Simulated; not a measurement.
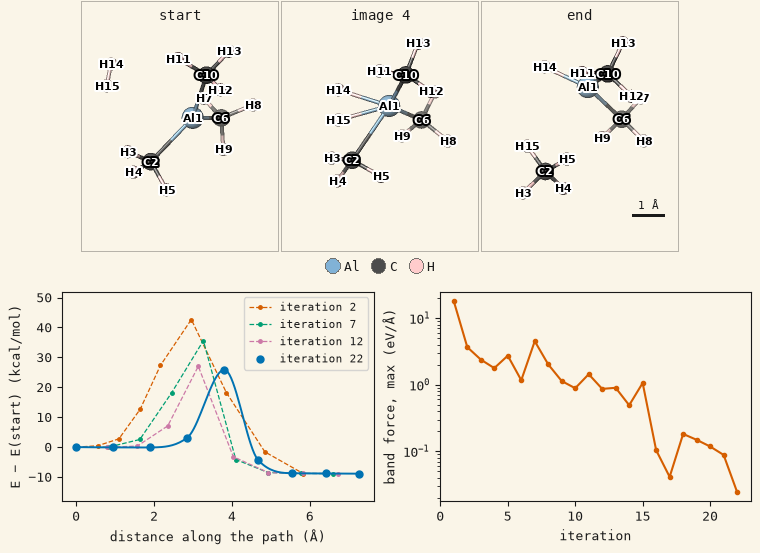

A nudged-elastic-band calculation for C3H11Al, made up at the start of C3H9Al and H2. Images are numbered from 0 (start) to 8 (end). The plot follows the band through its iterations. A ball-and-stick model, seen from a free direction.

Level of theory: RKS BLYP-D4/6-31G*. Set-up: 7 movable images; climbing image; force threshold 0.05 eV/Å; iteration limit 60; starting path through a guess of the saddle point.

### Judge this run.

The result is final at these settings. The band converged in 22 iterations. The largest component of the band force went from 18 to 0.024 eV/Å. The climbing image converged on the top of the path. Its vibrational analysis gives one imaginary mode (1275i cm⁻¹), as a transition state must have. The first iteration put the highest image at 154.4 kcal/mol. The highest point, image 4, lies 25.9 kcal/mol above the start and 34.7 kcal/mol above the end; the end is at −8.9 kcal/mol relative to the start.

Limits of the set-up: the start holds two separate molecules, 2.9 Å apart at their closest, whose relative position is a soft coordinate.

The run took 7.5 min on 2 threads of Arm Neoverse N1, on a shared host, peak memory 0.14 GiB.
